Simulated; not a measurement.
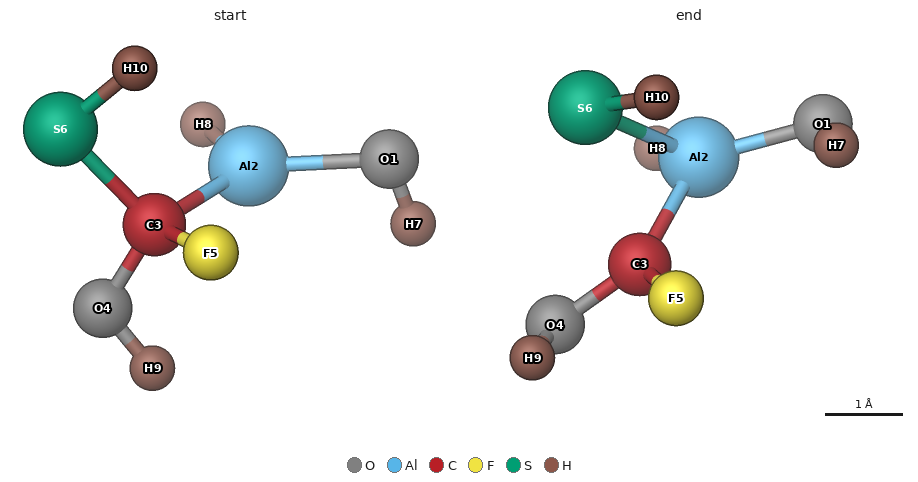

The structure of CH4AlFO2S before (left) and after (right) a relaxation, at one scale.

The picture is a ball-and-stick view, seen at a tilt.

The run prepares the start of a later molecular dynamics calculation, from a guessed geometry.

These are results of UKS B3LYP-D4/STO-3G, not measurements. (collinear spin; force threshold 0.02 eV/Å; at most 40 steps)

Q: What changed between the two?

A: The relaxation stopped without meeting its thresholds, so the last structure isn't shown to be converged. It used up its limit of 40 steps. The energy falls by 2.111 eV in 35 accepted moves (39 points after the start). Largest force component: 4.7 eV/Å at the start, 0.03 eV/Å at the end. The line search rejected the trial steps at points 8, 16, 19, 23 of the run, counted from 0. The largest move after the best rigid fit is that of H7, 1.60 Å. Largest moves by element: H 1.60 Å, S 1.00 Å, C 0.71 Å, F 0.66 Å, O 0.61 Å, Al 0.22 Å. Some distances before and after: Al2–S6 3.130 → 2.277 Å, O4–S6 2.591 → 2.990 Å, C3–S6 1.832 → 2.227 Å, O1–Al2 1.887 → 1.719 Å. New bonds form, among them: Al2–S6 (3.13 → 2.28 Å). Among the angles between lasting bonds that change: Al2–C3–F5 109.0° → 127.1°, Al2–C3–O4 114.6° → 124.1°, C3–O4–H9 110.1° → 104.0°. Cost: 3.2 min on 2 threads of Arm Neoverse N1 (shared host), peak memory 0.2 GiB.

Limits of the set-up: STO-3G is a minimal basis, so the numbers are rough.
